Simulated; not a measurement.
## Electronic structure of FH₅O₃Si₂ in real space

```yaml
atoms:
  - { symbol: Si, position_ang: [-0.1546, -0.2668, 0.1424] }
  - { symbol: F, position_ang: [-0.0969, 0.5566, 1.5290] }
  - { symbol: O, position_ang: [1.2329, -1.1096, 0.0320] }
  - { symbol: Si, position_ang: [2.5299, -1.3306, -0.9920] }
  - { symbol: H, position_ang: [2.0578, -1.8026, -2.3264] }
  - { symbol: H, position_ang: [3.2846, -0.0549, -1.1542] }
  - { symbol: H, position_ang: [3.4100, -2.3629, -0.3786] }
  - { symbol: O, position_ang: [-0.2363, 0.7367, -1.1450] }
  - { symbol: H, position_ang: [-1.0881, 1.1307, -1.3516] }
  - { symbol: O, position_ang: [-1.4983, -1.2040, 0.1742] }
  - { symbol: H, position_ang: [-1.6832, -1.6911, 0.9821] }
```

Level of theory: RKS PBE0-D4/def2-SVP.

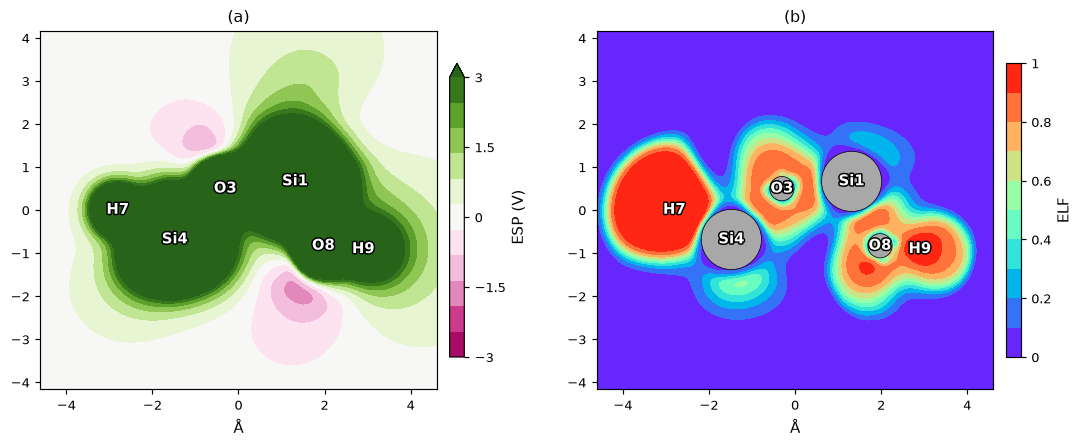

Figure 1. (a) molecular electrostatic potential; (b) ELF on the plane of atoms O3, Si1 and O8. Grey discs cover the atomic cores in the ELF map.

Question: What do the fields say about this system?

Answer: The plane passes through Si, O and H nuclei. Si–O (1.63 Å): the ELF peaks at about 0.85 between the atoms, as expected for a polar covalent bond. O–H (0.96 Å): the ELF climbs to about 1 towards the hydrogen, as it does in any bond to H: a covalent bond by its length. Si–H (1.49 Å): the ELF climbs to about 1 towards the hydrogen. The ELF also peaks beside O8 and O3, away from the bonds: lone-pair regions. In this plane, outside the dense part of the molecule, the potential is most negative (−1.6 V) near O8.

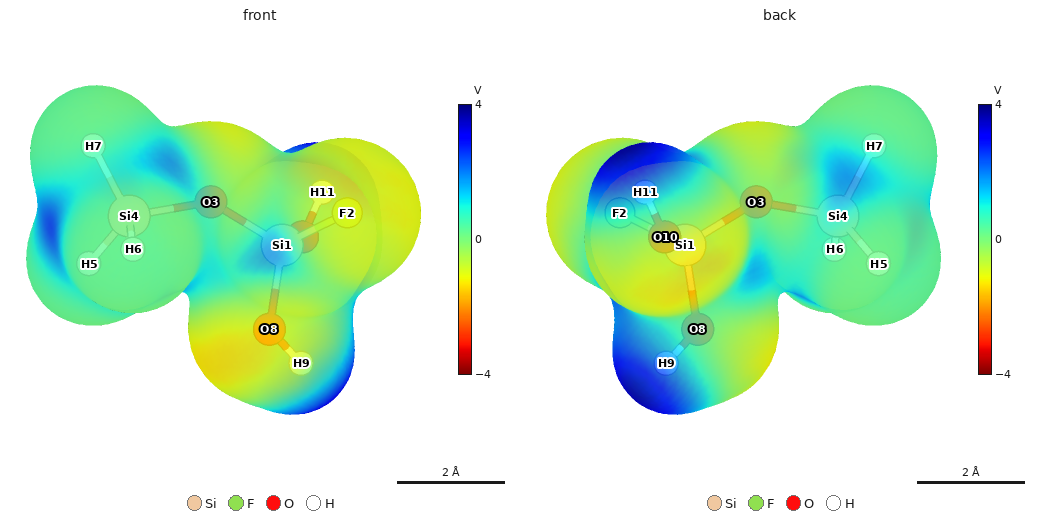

Figure 2. The molecular electrostatic potential painted on the density surface at 0.004 e/bohr³, seen from the front and from behind; red is negative and blue positive.

Question: Where is the surface potential most negative and most positive?

Answer: The most negative region (about −1.4 V) lies over O8 and O10, the most positive (about +3.7 V) over H9 and H11.

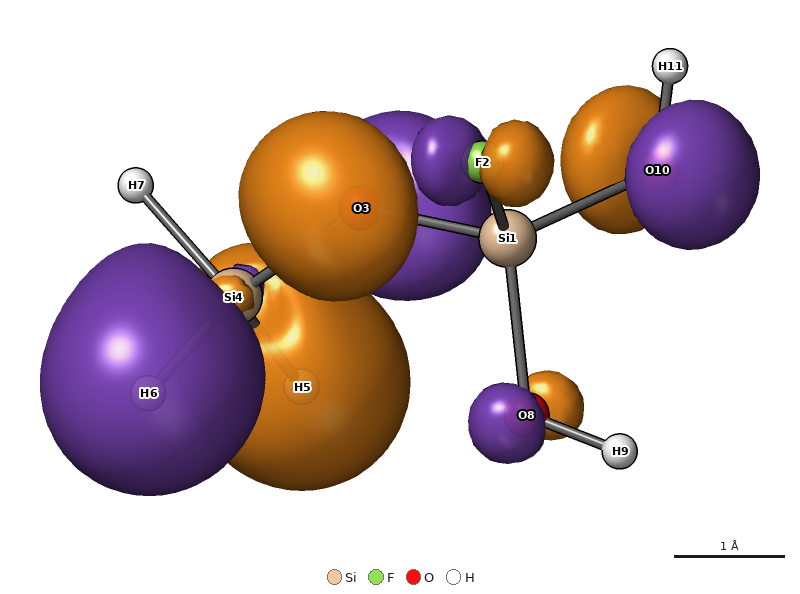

Figure 3. The HOMO at ±0.1 Å⁻³ᐟ² (orange and purple are the two phases), seen at a tilt.

Question: Where does this orbital lie, and at what energy?

Answer: It lies mainly on O3 (about 30 %), Si4 (about 20 %), H5 (about 15 %), H6 (about 15 %) and O10 (about 10 %). Its energy is −8.90 eV.

The PBE0-D4/def2-SVP relaxation behind this (11 atoms in its input) took 86 s of wall time on 2 threads of Arm Neoverse V2, with a peak memory of 0.27 GiB. Command: `dft run input.yaml --threads 2 --pin off --max-ram 3072MiB --backend cpu --events-out ev --progress --plain --runs-dir out`. The host was shared, and the program was a development build.
